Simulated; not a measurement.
# Settings and their price: random alloy of the monolayer 2H WS2-WSe2 line, x = 0.12 (75 atoms)

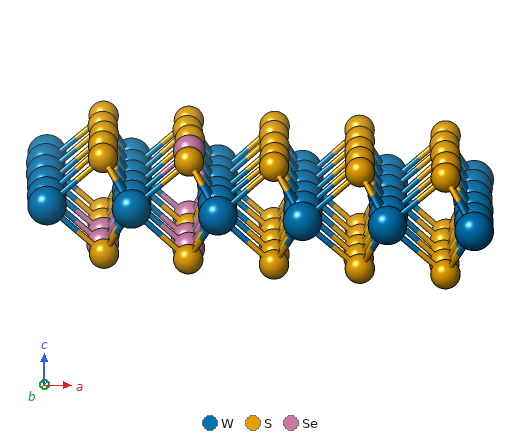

The cell (tungsten blue, sulfur orange, selenium pink). Bonds to atoms that aren't drawn are left out. Some periodic images of atoms are drawn too.

The cell holds 75 atoms: 25 W, 44 S and 6 Se. Cell: a = 15.988 Å, b = 15.987 Å, c = 18.500 Å, α = 90.0°, β = 90.0°, γ = 120.0°. It derives from WS2 (monolayer 2H WS2-WSe2) and WSe2, repeated 5×5×1. Monolayer 2H WS2-WSe2: 75 atoms, 6 of 50 S sites given to Se at random, cell and internal coordinates interpolated linearly between the end members (Vegard's rule); not relaxed, displaced by a Gaussian of 0.02 Å. Lattice constants are starting values near those of PBE. Vacuum lies along c.

Geometry: as built.

Reference run: Kohn-Sham DFT, PBE, PAW (set soft_2), plane waves, cutoff 420 eV, Γ point, fermi-dirac smearing of 0.05 eV.

| Property | Result |
| --- | --- |
| r.m.s. force component | 0.7607 eV/Å |
| gap (highest filled to lowest empty level) | 2.094 eV |
| SCF cycles | 12 |
| time | 35 s on 8 threads of Arm Neoverse V2, shared host |

**Question.** The same geometry is run again with each of these changes. How far do the results move, and how long does each run take?
- functional HSE06
- functional r2SCAN (500 eV)
- functional LDA
- functional PBEsol

Differences are against the plane-wave reference (Kohn-Sham DFT, PBE, PAW (set soft_2), plane waves), whose r.m.s. force component is 0.761 eV/Å. Times are for 8 threads of Arm Neoverse V2, shared host. The reference's time includes grids, which some other runs skip.

| run | Δ force, r.m.s. (meV/Å) | share of r.m.s. force (%) | Δ gap (eV) | cycles | time | host memory (GiB) |
| --- | --- | --- | --- | --- | --- | --- |
| reference | - | - | - | 12 | 35 s | 5.0 |
| functional HSE06 | 238 | 31.3 | 0.600 | 28 | 9 min | 12 |
| functional r2SCAN (500 eV) | 142 | 18.7 | 0.138 | 13 | 94 s | 11 |
| functional LDA | 316 | 41.5 | -0.0241 | 13 | 38 s | 4.5 |
| functional PBEsol | 184 | 24.2 | -0.0092 | 12 | 37 s | 5.0 |

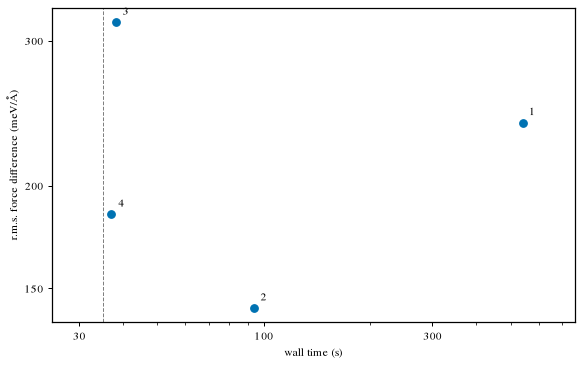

Force difference from the reference against wall time; the dashed line marks the reference's time. Points: 1 functional HSE06; 2 functional r2SCAN (500 eV); 3 functional LDA; 4 functional PBEsol.

Among the changes of functional, dispersion, potentials or spin set against this reference, functional LDA moves the forces most, by 316 meV/Å r.m.s. (42 %). The gap changes by +0.60 eV with HSE06. 

[Hosts, paths, dates, database ids (printed as entryN), source tags and the programs' standing remarks are cut or masked in the printed files.]
